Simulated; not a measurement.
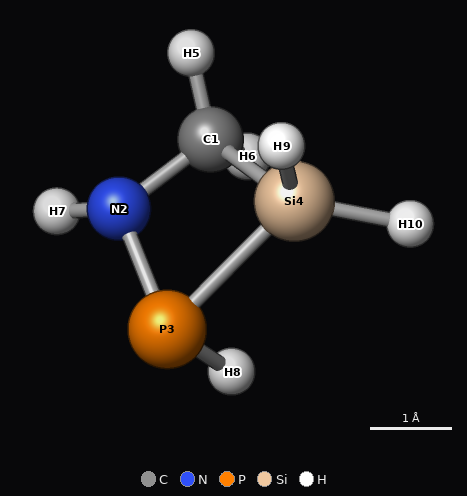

*The structure (ball-and-stick view, seen at an oblique angle; atoms are numbered from 1 in the order of the input).*

**Single-point calculation, with input and output: CH$_{6}$NPSi**

System: CH$_{6}$NPSi, SMILES C1NP[SiH2]1.
Method: HF/def2-SVP, RHF.

The geometry was optimised with r2SCAN/def2-SVP.

The program's output
```
Functional definition: HF
  name "HF"
  exchange = exact_x
  correlation = 0
926 factors; integrals over basis functions are off by at most 1.2e-3 eV
mean field evaluation 1: about -19730.8973 eV, gradient 2.6e1 eV
mean field evaluation 2: about -19730.9003 eV, gradient 2.6e1 eV
mean field evaluation 4: about -19732.9777 eV, gradient 3.8e0 eV
mean field evaluation 8: about -19733.0268 eV, gradient 2.5e-4 eV
mean field -19733.02677243 eV, -725.1753583607 hartree, gradient 1.5e-5 eV, S^2 0.000000; 0 other end points of the search recorded, 0 dependent functions left out
reference -19733.02677243 eV, -725.1753583607 hartree; 24, 24 occupied and 70, 70 virtual orbitals, 926 factors
Total energy: -19733.02677243 eV, -725.1753583607 hartree
```

This output came from the following input.

Input file
```yaml
basis:
  gaussian:
    orbitals: def2-SVP
crystal:
  periodic: [false, false, false]
  atoms:
    - {symbol: C, position_ang: [-0.524281, 0.755999, -0.278486]}
    - {symbol: N, position_ang: [0.396745, 0.872595, 0.859560]}
    - {symbol: P, position_ang: [0.976078, -0.732373, 1.290224]}
    - {symbol: Si, position_ang: [0.384044, -0.800882, -0.915614]}
    - {symbol: H, position_ang: [-0.546033, 1.659228, -0.915149]}
    - {symbol: H, position_ang: [-1.570478, 0.508116, 0.010135]}
    - {symbol: H, position_ang: [0.151706, 1.526501, 1.604054]}
    - {symbol: H, position_ang: [-0.268261, -1.410782, 1.645843]}
    - {symbol: H, position_ang: [1.510115, -0.494490, -1.844824]}
    - {symbol: H, position_ang: [-0.426436, -1.935111, -1.452744]}
hamiltonian:
  xc: hf
```

Command:
```bash
dft run job.yaml --threads 1 --pin off --max-ram 3480MiB --events-out events.jsonl --progress --plain --runs-dir runs
```

Results in brief

| quantity | value |
| --- | --- |
| outcome | converged |
| total energy | −725.175358 hartree |
| basis functions | 94 |
| SCF solution under orbital rotations | stable |
| hardware | 1 thread of Arm Neoverse V1, 24 GiB of memory available, shared host |
| wall time | 1.1 s |
| peak memory | 0.15 GiB |
